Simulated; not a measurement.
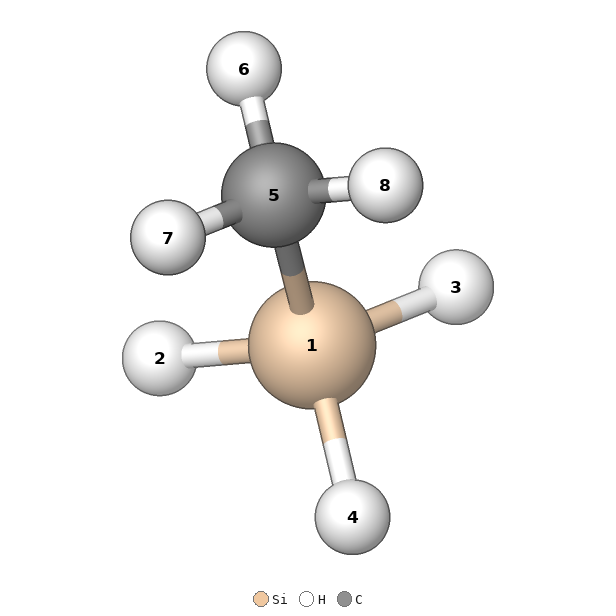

The atoms are numbered. Computed geometry: PBE0-D4/def2-TZVP optimisation.

### How are the neighbours of atom 1 arranged?

Si1 has 4 neighbours (H2 at 1.49, H3 at 1.49, H4 at 1.49, C5 at 1.87 Å); the arrangement is tetrahedral.

### What is the geometry at C5?

C5 has 4 neighbours (Si1 at 1.87, H6 at 1.09, H7 at 1.09, H8 at 1.09 Å); the arrangement is tetrahedral.

Cost: the PBE0-D4/def2-TZVP relaxation behind this (8 atoms in its input) needed 2.3 s on 8 threads of Arm Neoverse V1. The host was shared, so the time is rough. The program was a development build.
